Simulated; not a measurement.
# Run report: LaBi, geometry relaxation

LaBi (P-6m2, 2 atoms in the cell), computed with DFT PBE, scalar-relativistic, plane waves, PAW, no spin polarisation.

The structure was built on a prototype by a generator; it need not be a known phase. Figures and captions count atoms from 1; the log counts them from 0 in places.

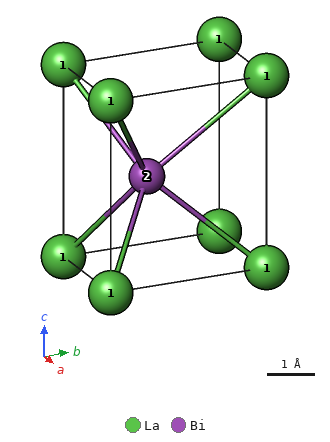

The input geometry (ball-and-stick view of the cell of the calculation, seen slightly off an axis; atoms are numbered from 1 in the order of the input). An atom can appear more than once, as a periodic image. Near neighbours in the periodic cell (some may lie outside the picture): La has 6 Bi at 3.37 Å; Bi has 6 La at 3.37 Å.

Input
```yaml
crystal:
  lattice:
    - [4.5689039755, 0.0, 0.0]
    - [-2.2844519877, 3.9567869103, 0.0]
    - [0.0, 0.0, 4.1927019054]
  atoms:
    - { symbol: La, position: [0.0, 0.0, 0.0] }
    - { symbol: Bi, position: [0.6666666667, 0.3333333333, 0.5] }
basis:
  ecutwfc: 420
  ecutrho_ratio: 4
kpoints:
  mp_grid: { grid: [8, 8, 8] }
hamiltonian:
  xc: pbe
scf:
  occupations: { method: gaussian, width: 0.05 }
output:
  forces: true
  stress: true
  eigenvalues: true
relax:
  f_tol: 0.01
  max_steps: 30
  cell: { stress_tol: 0.04 }
```

Hardware: 2 threads of Arm Neoverse V2, 24 GiB of memory available, shared host.

Command:
```bash
dft run input.yaml --threads 2 --pin off --max-ram 2662MiB --backend cpu --events-out ev --progress --plain --runs-dir out
```

The program's output
```
Engine: dft, aarch64-unknown-linux-gnu
Pseudopotentials: kind: paw
Pseudopotential: La, paw, valence charge 11, recommended cutoff 420 eV (normal), La.paw
Pseudopotential: Bi, paw, valence charge 15, recommended cutoff 420 eV (normal), Bi.paw
Functional definition: PBE
  parameter kappa = 0.804
  parameter beta = 0.06672455060314922
  exchange = pbe_x(kappa = kappa, mu = beta*pi^2/3)
  correlation = pbe_c(beta = beta)
Crystal: 2 atoms, lattice volume = 75.796 Å³
Basis set: ecut = 420 eV, 1473 PW (Γ), exchange–correlation on 64×64×60 points (8 copies of the dense FFT grid, shifted against one another)
Bands: 17, of which v1, the nominal top of the filled ones, is band 13 counted from 1 (12 counted from 0)
Symmetry: 12 space group operations
Space group: P-6m2 (ITA 187), of the structure as read, at distance tolerance 4.2e-5 Å
k-points: 50 of 512 (time reversal used)
Non-local potential: La, projectors of the file, l = 0: 3, l = 1: 2, l = 2: 2, l = 3: 3
Non-local potential: Bi, projectors of the file, l = 0: 2, l = 1: 2, l = 2: 2, l = 3: 2
PAW form: soft (Blöchl's): semilocal exchange-correlation on the pseudo side does not see the compensation charge
PAW one-centre angular grid: La, 590 points (default); XC on 64 Gauss nodes
PAW one-centre angular grid: Bi, 590 points (default); XC on 64 Gauss nodes
Initial density: superposition of atomic densities (neutral atoms: chi_scale 0, normalization atom), corrected by the library's trained network
Initial wavefunctions: pseudopotential atomic-orbital guess
Functional: x = pbe(κ = 0.804, μ = 0.2195149727645171), c = pbe(β = 0.06672455060314922)
SCF iter   1: F=—  HF=-18648.353133 eV  |F-HF|=—  |Δ(HF+E_count)|=         —  Δρ=3.73e-3  dr2=7.56e-3  ethr=1.77e-3  ⟨swp⟩=4.2  Hψ=3597  notcnv=0
preconditioner: auto → Kerker (q_TF=auto, 2.283 Å⁻¹)  [metal: Δε(μ)=0.035 eV  Ē_g=4.928 eV  σ=0.050 eV  W_gap=0.36  n_scr=20 (ndim 8)  ℏωp=12.1 eV  f_vac=0.000  D(μ)=0.37/eV (n_scr^D=0)]
SCF iter   2: F=—  HF=-18648.355930 eV  |F-HF|=—  |Δ(HF+E_count)|=   2.80e-3  Δρ=2.22e-3  dr2=2.60e-3  ethr=2.91e-5  ⟨swp⟩=2.2  Hψ=1766  notcnv=0
preconditioner: auto → Resta (q_TF=auto, 2.283 Å⁻¹)  ε∞=7.0  [insulator: Δε(μ)=0.089 eV  Ē_g=4.913 eV  σ=0.050 eV  W_gap=0.50  n_scr=20 (ndim 8)  ℏωp=12.1 eV  f_vac=0.000  D(μ)=0.39/eV (n_scr^D=0)  ε∞_Penn≈7.0]
SCF iter   3: F=—  HF=-18648.357747 eV  |F-HF|=—  |Δ(HF+E_count)|=   1.82e-3  Δρ=4.89e-4  dr2=3.40e-4  ethr=1.00e-5  ⟨swp⟩=2.7  Hψ=1638  notcnv=0
SCF iter   4: F=—  HF=-18648.357756 eV  |F-HF|=—  |Δ(HF+E_count)|=   9.16e-6  Δρ=1.86e-4  dr2=3.49e-5  ethr=1.31e-6  ⟨swp⟩=2.6  Hψ=1257  notcnv=0
SCF iter   5: F=—  HF=-18648.357787 eV  |F-HF|=—  |Δ(HF+E_count)|=   3.08e-5  Δρ=5.08e-5  dr2=2.77e-6  ethr=1.34e-7  ⟨swp⟩=2.6  Hψ=1432  notcnv=0
SCF iter   6: F=—  HF=-18648.357789 eV  |F-HF|=—  |Δ(HF+E_count)|=   1.93e-6  Δρ=1.54e-5  dr2=3.32e-7  ethr=1.07e-8  ⟨swp⟩=2.1  Hψ=1414  notcnv=0
SCF iter   7: F=-18648.357789 eV  HF=-18648.357789 eV  |F-HF|=2.95e-9  |Δ(HF+E_count)|=   1.45e-7  Δρ=4.42e-6  dr2=2.45e-8  ethr=3.85e-10  ⟨swp⟩=7.4  Hψ=4303  notcnv=0
SCF 1 converged in 7 iterations: F = -18648.357789 eV  dr2 = 2.45e-8
  greatest PAW one-centre occupation: 0.986 electrons in one spin orbital (limit 2), on the Bi atom at site 1 (counted from 0), in its partial waves of l = 2
relax step   1: F+E_penalty+E_count = -18648.35778874 eV  Δ(F+E_penalty+E_count) = +0.000e0 eV  max|allowed force component| = 4.626e-17 eV/Å  Δτ_max = 0.0000 Å  P = +0.031 GPa  Ω = 75.796 Å³  (7 SCF iters, dr2 threshold 1.00e-7 eV, accepted)
Crystal: 2 atoms, lattice volume = 75.839 Å³
Initial density: handed on by an earlier stage of this run
Initial wavefunctions: those handed on with the density
iter 1 solved again at ethr=4.83e-8 eV; its pass at ethr=3.10e-3 eV (dr2=1.25e-5 eV) is discarded
SCF iter   1: F=—  HF=-18648.357813 eV  |F-HF|=—  |Δ(HF+E_count)|=         —  Δρ=8.53e-5  dr2=7.73e-6  ethr=4.83e-8  ⟨swp⟩=3.1  Hψ=7322  notcnv=0
preconditioner: auto → Kerker (q_TF=auto, 2.282 Å⁻¹)  [metal: Δε(μ)=0.026 eV  Ē_g=4.911 eV  σ=0.050 eV  W_gap=0.27  n_scr=20 (ndim 8)  ℏωp=12.1 eV  f_vac=0.004  D(μ)=0.38/eV (n_scr^D=0)]
SCF iter   2: F=—  HF=-18648.357821 eV  |F-HF|=—  |Δ(HF+E_count)|=   8.53e-6  Δρ=5.05e-5  dr2=2.72e-6  ethr=2.97e-8  ⟨swp⟩=1.5  Hψ=915  notcnv=0
SCF iter   3: F=—  HF=-18648.357821 eV  |F-HF|=—  |Δ(HF+E_count)|=   4.57e-7  Δρ=6.15e-6  dr2=3.69e-8  ethr=1.05e-8  ⟨swp⟩=2.3  Hψ=1343  notcnv=0
SCF iter   4: F=-18648.357821 eV  HF=-18648.357821 eV  |F-HF|=2.61e-9  |Δ(HF+E_count)|=   1.69e-8  Δρ=2.10e-6  dr2=5.71e-9  ethr=1.06e-10  ⟨swp⟩=6.2  Hψ=4298  notcnv=0
SCF 2 converged in 4 iterations: F = -18648.357821 eV  dr2 = 5.71e-9
relax step   2: F+E_penalty+E_count = -18648.35782098 eV  Δ(F+E_penalty+E_count) = -3.223e-5 eV  max|allowed force component| = 6.014e-17 eV/Å  Δτ_max = 0.0000 Å  P = -0.008 GPa  Ω = 75.839 Å³  energy of the carried Pulay correction = -3.747e-6 eV  (4 SCF iters, dr2 threshold 2.76e-8 eV, accepted)
Initial wavefunctions: pseudopotential atomic-orbital guess (no wavefunctions were taken with the density)
iter 1 solved again at ethr=3.56e-7 eV; its pass at ethr=3.10e-3 eV (dr2=9.26e-5 eV) is discarded
SCF iter   1: F=—  HF=-18648.357796 eV  |F-HF|=—  |Δ(HF+E_count)|=         —  Δρ=3.30e-6  dr2=9.14e-9  ethr=3.56e-7  ⟨swp⟩=3.2  Hψ=6351  notcnv=0
eigensolver tolerance schedule: the retry pair's looser diagonalisation over-reported the residual by 10128.57 of it (diagonalisation noise at an unbounded share of the residual, at the tolerance the schedule requests for it); recorded, not acted on — ethr = c·dr2/N_el stays at c = 1.0e-1
preconditioner: auto → Kerker (q_TF=auto, 2.282 Å⁻¹)  [metal: Δε(μ)=0.025 eV  Ē_g=4.911 eV  σ=0.050 eV  W_gap=0.26  n_scr=20 (ndim 8)  ℏωp=12.1 eV  f_vac=0.004  D(μ)=0.38/eV (n_scr^D=0)]
SCF iter   2: F=—  HF=-18648.357823 eV  |F-HF|=—  |Δ(HF+E_count)|=   2.69e-5  Δρ=2.02e-6  dr2=4.30e-9  ethr=3.52e-11  ⟨swp⟩=4.1  Hψ=2594  notcnv=0
SCF iter   3: F=—  HF=-18648.357823 eV  |F-HF|=—  |Δ(HF+E_count)|=  8.62e-10  Δρ=1.30e-6  dr2=2.13e-9  ethr=1.65e-11  ⟨swp⟩=1.4  Hψ=871  notcnv=0
SCF iter   4: F=—  HF=-18648.357823 eV  |F-HF|=—  |Δ(HF+E_count)|=   1.26e-9  Δρ=6.30e-7  dr2=3.13e-10  ethr=8.18e-12  ⟨swp⟩=2.0  Hψ=1054  notcnv=0
SCF iter   5: F=—  HF=-18648.357823 eV  |F-HF|=—  |Δ(HF+E_count)|=  2.55e-11  Δρ=3.87e-7  dr2=1.43e-10  ethr=1.20e-12  ⟨swp⟩=1.4  Hψ=934  notcnv=0
SCF iter   6: F=—  HF=-18648.357823 eV  |F-HF|=—  |Δ(HF+E_count)|=  2.18e-11  Δρ=1.75e-7  dr2=2.83e-11  ethr=1.00e-12  ⟨swp⟩=1.6  Hψ=896  notcnv=0
SCF iter   7: F=-18648.357823 eV  HF=-18648.357823 eV  |F-HF|=3.64e-12  |Δ(HF+E_count)|=  1.09e-11  Δρ=4.79e-8  dr2=2.27e-12  ethr=1.00e-12  ⟨swp⟩=6.8  Hψ=3997  notcnv=0
SCF 3 converged in 7 iterations: F = -18648.357823 eV  dr2 = 2.27e-12
relax step   3: F+E_penalty+E_count = -18648.35782290 eV  Δ(F+E_penalty+E_count) = -1.922e-6 eV  max|allowed force component| = 6.939e-17 eV/Å  Δτ_max = 0.0000 Å  P = -0.008 GPa  Ω = 75.839 Å³  stress off target by 9.29e-3 GPa  SCF on the basis re-selected at this cell (its energy is not comparable with the rows above)  (7 SCF iters)
```

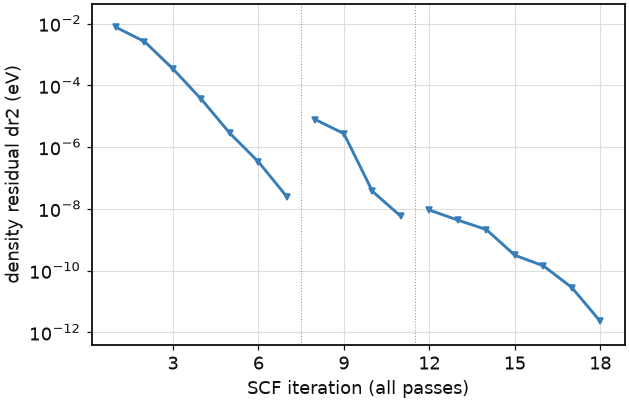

Convergence of the self-consistent field: density residual dr2 against the SCF iteration. The dotted lines part the SCF passes of the relaxation: geometry steps, rejected trials and re-solves on a re-selected basis. The passes take 7, 4 and 7 iterations.

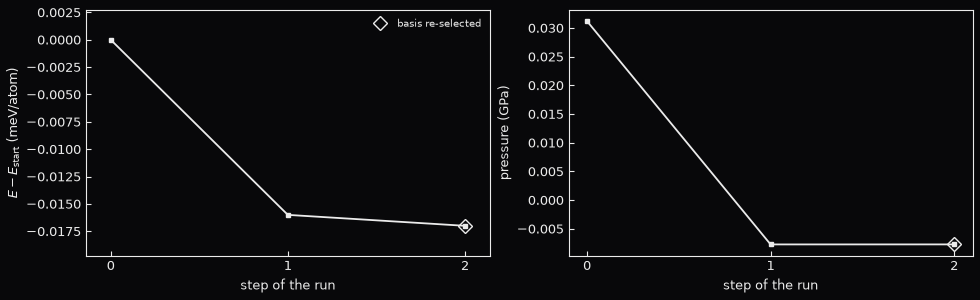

Progress of the relaxation, step by step (the first geometry is step 0 here and step 1 in the log). The atoms keep their places relative to the cell (all moves are under 0.005 Å). Cell: a = b 4.569 → 4.567 Å (0.0 %), c 4.193 → 4.199 Å (+0.1 %). Volume +0.1 %. The space group stays P-6m2 (No. 187). The energy falls by next to nothing (0.0 meV per atom) in 1 geometry step. All forces vanish by symmetry, so only the cell relaxes. Pressure: 0.03 GPa at the start and −0.01 GPa at the end. A last SCF at the same geometry on a re-selected plane-wave basis shifts the energy by next to nothing (0.0 meV per atom).

```
basis re-selected at this cell: Δ(F+E_penalty+E_count) = -1.922e-6 eV, ΔP = +0.000 GPa vs the last step (what re-selecting the basis moved, of the pressure what is left beyond the Pulay correction that the steps carried, after the strain that the cell walked since its last selection, with what the two solves' SCF thresholds leave and, on support functions, any second-order correction that the steps lacked; it is no measure of the basis error at this ecutwfc). This SCF's stress stands 9.29e-3 GPa from its target on what of the cell is left free (relax.cell.stress_tol is 4.00e-2 GPa) and its largest allowed force component is 6.94e-17 eV/Å (relax.f_tol is 1.00e-2 eV/Å): within both
SCF converged after 7 iterations
Free energy (F): -18648.357823 eV
Harris-Foulkes:  -18648.357823 eV  (|F-HF|=3.64e-12)
Internal energy: -18648.357346 eV  (E = F + TS)
E sigma→0 (E₀):  -18648.357584 eV
Entropy (-TS):   -0.000477 eV (-0.238 meV/atom)
Fermi energy:    9.592210 eV
--- Per-component energies (eV) ---
  E_band       = -161.857354
  E_kinetic    = 494.679160
  E_local      = -2033.892140  (includes V_loc(G=0)·N_el)
  E_nonlocal   = 653.698222
  E_hartree    = 682.520226
  E_xc         = -289.319404
  E_vxc        = -290.381561  (∫ρ·V_xc dr)
  E_paw        = -16080.948954  (= ΣΔE_a)
  E_vpaw       = -351.001032  (= ΣTr[D̂ρ^β])
  E_aug_tail   = -0.000435  (compensation charges beyond the density's cutoff)
  E_ewald      = -2075.094021
  E_smearing   = -0.000477  (= −TS)
  E_closure    = 0.000000  (closes the sum)
  Σ components = -18648.357823   (vs F -18648.357823, Δ=0.00e0)
--- Forces (eV/Å), atoms counted from 1 ---
  atom   1  La     0.00000000     0.00000000    -0.00000000
  atom   2  Bi    -0.00000000    -0.00000000     0.00000000
  max |Σ_I F_I| component: 8.33e-17 eV/Å
--- Stress (GPa, compression-positive) ---
       -0.006937      -0.000000      -0.000000
       -0.000000      -0.006937      -0.000000
       -0.000000      -0.000000      -0.009288
  P = ⅓ Tr σ = -0.0077 GPa (-0.077 kbar)
--- Band table (eV; the first three rows and the last of 50) ---
  k-point 0: bands = ["-23.4493", "-12.0430", "-12.0430", "-12.0376", "-12.0164", "-12.0164", "-7.0875", "-7.0875", "-6.9680", "-0.8186", "8.7201", "8.7201", "9.3986", "10.0547", "10.7207", "11.1699", "11.1699"]
  k-point 1: bands = ["-23.4466", "-12.0453", "-12.0453", "-12.0339", "-12.0154", "-12.0154", "-7.0824", "-7.0824", "-7.0281", "-0.6933", "8.6802", "8.7894", "8.7894", "10.2479", "10.8123", "11.1507", "11.1507"]
  k-point 2: bands = ["-23.4402", "-12.0507", "-12.0507", "-12.0248", "-12.0132", "-12.0132", "-7.1670", "-7.0701", "-7.0701", "-0.3767", "7.4545", "8.9603", "8.9603", "10.7456", "10.9132", "11.0636", "11.0636"]
  k-point 49: bands = ["-23.4199", "-12.0677", "-12.0463", "-12.0138", "-12.0055", "-12.0029", "-7.2234", "-7.2068", "-7.1365", "-0.0879", "7.0238", "7.3615", "9.0605", "10.6497", "11.0757", "11.1737", "11.2279"]
--- Relaxed structure (2 steps of the walk, 2 accepted, 1 SCFs on fresh bases) ---
  F+E_penalty+E_count = -18648.35782290 eV   max|allowed force component| = 6.939e-17 eV/Å   (the final SCF, on the basis selected at the relaxed cell)
  cell:  # Å, volume = 75.8393 Å³
    - [4.566863678685496, -2.885479870951247e-11, -8.57057706616698e-20]
    - [-2.2834318393177595, 3.955019961376521, 4.2852885330366183e-20]
    - [-7.864878532814184e-20, 2.544038319072873e-34, 4.198824636555294]
  atoms:
    - { symbol: La, position: [-2.775557561562892e-17, -7.787854087111102e-34, -5.741911742839177e-36] }
    - { symbol: Bi, position: [0.6666666666666667, 0.3333333333333333, 0.5000000000000001] }
```

Trajectory as extended XYZ (Å, eV, eV/Å), 3 frames, from step=1 to step=3
```
2
Lattice="4.5689 0.0000 0.0000 -2.2845 3.9568 0.0000 0.0000 0.0000 4.1927" Properties=species:S:1:pos:R:3:forces:R:3 step=1 energy=-18648.35779 pressure_GPa=0.03
La    0.0000    0.0000    0.0000    0.0000   0.0000   0.0000
Bi    2.2845    1.3189    2.0964    0.0000   0.0000   0.0000
2
Lattice="4.5669 0.0000 0.0000 -2.2834 3.9550 0.0000 0.0000 0.0000 4.1988" Properties=species:S:1:pos:R:3:forces:R:3 step=2 energy=-18648.35782 pressure_GPa=-0.01
La    0.0000    0.0000    0.0000    0.0000   0.0000   0.0000
Bi    2.2834    1.3183    2.0994    0.0000   0.0000   0.0000
2
Lattice="4.5669 0.0000 0.0000 -2.2834 3.9550 0.0000 0.0000 0.0000 4.1988" Properties=species:S:1:pos:R:3:forces:R:3 step=3 energy=-18648.35782 pressure_GPa=-0.01
La    0.0000    0.0000    0.0000    0.0000   0.0000   0.0000
Bi    2.2834    1.3183    2.0994    0.0000   0.0000   0.0000
```

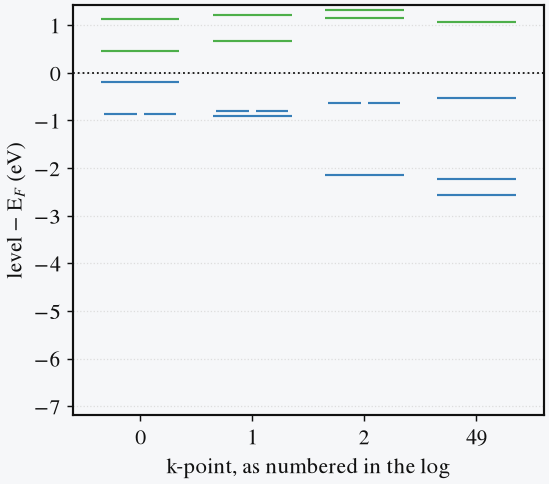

Kohn–Sham levels near the Fermi level (dotted) at the few k-points that the log prints; levels within 0.02 eV of each other stand side by side. Among these points the highest filled and lowest empty levels are 0.66 eV apart; the gap on the full mesh, 0.03 eV, has an edge at a point that isn't printed.

Results in brief

```json
{"quantity": "outcome", "value": "converged"}
{"quantity": "space group (tolerance 0.01 Å)", "value": "P-6m2 (187)"}
{"quantity": "electrons treated", "value": "26"}
{"quantity": "free energy", "value": "−18648.3578 eV"}
{"quantity": "Fermi energy", "value": "9.592 eV"}
{"quantity": "gap on the k-point mesh", "value": "0.03 eV"}
{"quantity": "pressure", "value": "−0.01 GPa"}
{"quantity": "final volume", "value": "75.84 Å³"}
{"quantity": "largest force (length of the vector) at the end", "value": "under 0.001 eV/Å"}
{"quantity": "final cell", "value": "a = 4.567 Å, b = 4.567 Å, c = 4.199 Å, α = 90.00°, β = 90.00°, γ = 120.00°"}
{"quantity": "wall time", "value": "12 s (CPU time 24 s)"}
{"quantity": "peak memory", "value": "0.42 GiB"}
```

Spin–orbit coupling is left out, which matters for Bi.
